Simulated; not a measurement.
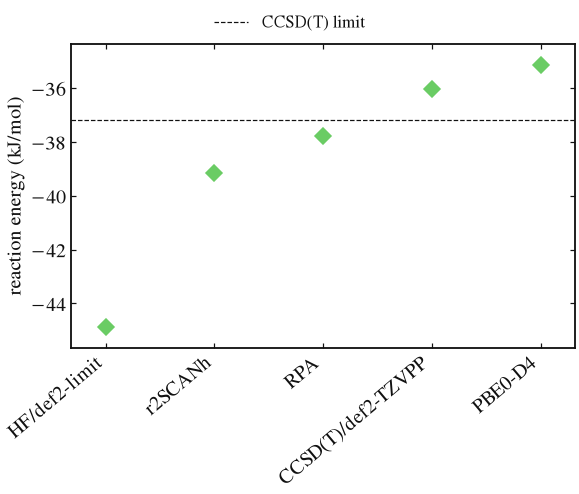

Electronic reaction energy of SiH₄S₂O (O[SiH](S)S) + HF (F) → SiH₃S₂F (F[SiH](S)S) + H₂O (O) (SMILES in brackets) at several levels (functionals in def2-TZVPP unless a basis is named), isolated molecules at PBE0-D4 triple-zeta geometries, minima by their frequencies, no zero-point or thermal terms. The line is frozen-core CCSD(T) at the basis limit (MP2 extrapolated from triple and quadruple zeta, plus CCSD(T) less MP2 in a smaller set). RPA holds a correlation term that converges slowly with the basis, so part of the distance to the limit is basis error. No dispersion term is added to r2SCANh. The distance of CCSD(T)/def2-TZVPP to the limit includes basis error.

Q: What range do the values span, the line included?

A: From −44.9 kJ/mol (HF/def2-limit) to −35.1 kJ/mol (PBE0-D4).

Q: Which level comes closest to the line (CCSD(T) limit), and which misses most?

A: Closest RPA (−37.8 kJ/mol), against −37.2 kJ/mol; farthest HF/def2-limit (−44.9 kJ/mol).
